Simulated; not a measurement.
# STM images of Ag(110)-(1x2) missing row

Constant-current images of Ag(110)-(1x2) missing row, simulated with PBEsol, 8 × 20 k-points in the plane, at a sample bias of −2 V and +2 V. Heights count from the topmost atom.

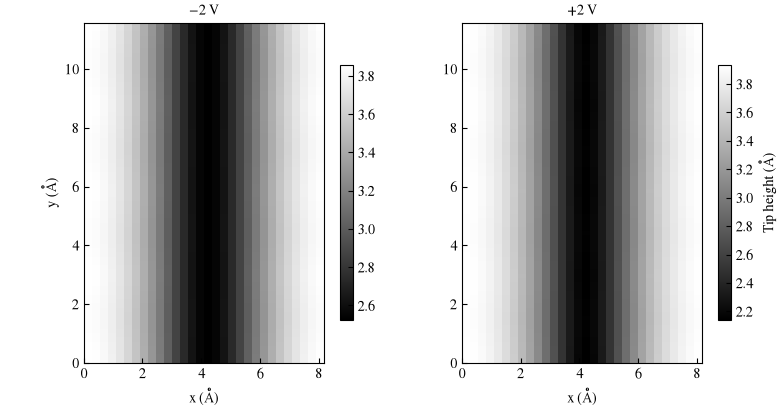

At −2 V, where electrons tunnel out of filled states of the sample, the tip stands highest along rows of Ag atoms, and its height varies by 1.33 Å. At +2 V, where electrons tunnel into empty states of the sample, the tip stands highest along rows of Ag atoms, and its height varies by 1.79 Å. Both polarities show the maximum at the same kind of site. The images rest on the density of states at the tip's centre (Tersoff–Hamann), without a real tip's shape or forces.

Measured cost: 2.2 min on 4 threads of Arm Neoverse V2, shared host (SCF and DOS, PBEsol, Ag, 9 atoms, k-mesh 8×20×1, cutoff 420 eV).
